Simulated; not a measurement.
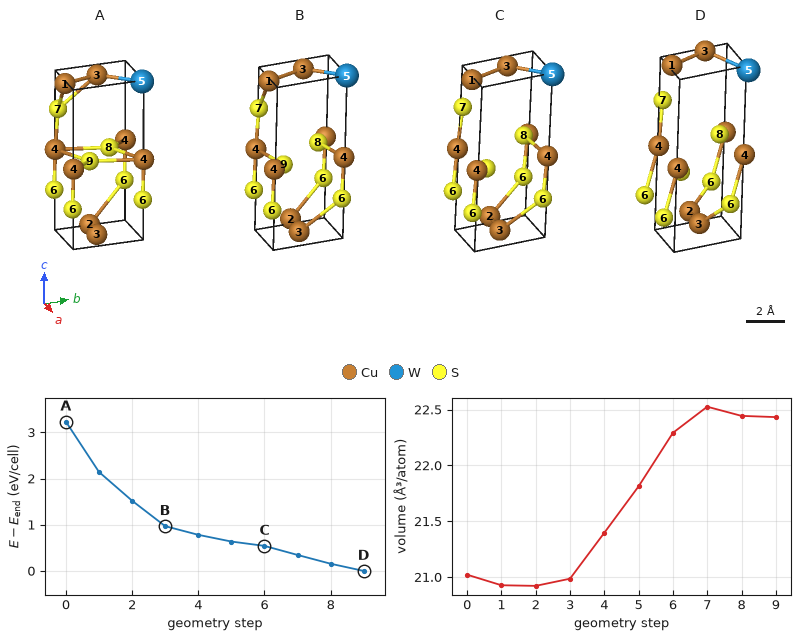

Frames of a relaxation of crystalline Cu4WS4 (a generated structure, set up in P1) (coarse preliminary run), marked on the history of the run. The picture is a ball-and-stick view of the cell of the calculation, seen slightly off an axis.

Method: DFT PBE, scalar-relativistic, plane waves, PAW. Set-up: plane-wave cutoff 420 eV; k-point mesh 6 × 6 × 4; occupations gaussian; smearing width 0.2 eV; no spin polarisation; cell and atoms relaxed; force threshold 0.025 eV/Å; at most 60 steps.

What happens along the run?

The run was cut off at its time limit before the relaxation converged, so the last structure is only a point on the way. S9 moves most relative to the cell: 1.21 Å roughly along [1 −2 −1]. By element the largest moves are S 1.21 Å, Cu 0.62 Å, W 0.26 Å. The drawn cell changes as follows: a 4.981 → 5.152 Å (+3.4 %), b 5.013 → 4.887 Å (−2.5 %), c 8.760 → 9.430 Å (+7.6 %), α 92.5° → 87.7°, β 89.5° → 92.1°, γ 120.0° → 121.7°; the volume changes by +6.7 %. Near-neighbour distances that change, for instance: Cu2–S6 3.312 → 2.271 Å, Cu3–S6 3.368 → 2.401 Å, Cu3–S7 2.944 → 3.867 Å, Cu1–S7 2.925 → 3.756 Å. New near contacts form, among them: S8–S9 (2.78 → 2.03 Å). Among the angles between lasting bonds that change: W5–Cu3–W5 176.2° → 142.6°, Cu4–S6–W5 175.9° → 145.3°, W5–Cu2–W5 165.8° → 139.8°. The space group stays P1 (No. 1). Over 9 geometry steps the energy falls by 3.232 eV per cell of the calculation. The largest force component goes from 5.5 to 0.31 eV/Å. The pressure goes from 2.20 to 0.07 GPa. Cost: 9.8 min on 1 thread of Intel(R) Xeon(R) 6975P-C (Granite Rapids), on a shared host, peak memory 0.92 GiB. From step 0 to 3: S9 moves most (0.56 Å), volume −0.2 %, energy −2.263 eV per cell of the calculation. From step 3 to 6: S8 moves most (0.61 Å), volume +6.2 %, energy −0.427 eV per cell of the calculation. From step 6 to 9: S6 moves most (0.54 Å), volume +0.6 %, energy −0.542 eV per cell of the calculation.

```tsv
step	E − E(0), meV/atom	largest force component, eV/Å	pressure, GPa	volume, Å³/atom
0	0.00	5.4657	2.20	21.022
1	-121.05	1.6594	-0.82	20.927
2	-190.19	1.9917	-0.25	20.922
3	-251.40	0.8825	2.67	20.986
4	-272.27	0.4066	1.16	21.397
5	-288.44	0.3899	0.40	21.813
6	-298.89	0.6448	-0.18	22.292
7	-320.71	0.7702	-0.57	22.526
8	-341.84	0.5710	-0.91	22.444
9	-359.16	0.3101	0.07	22.433
```
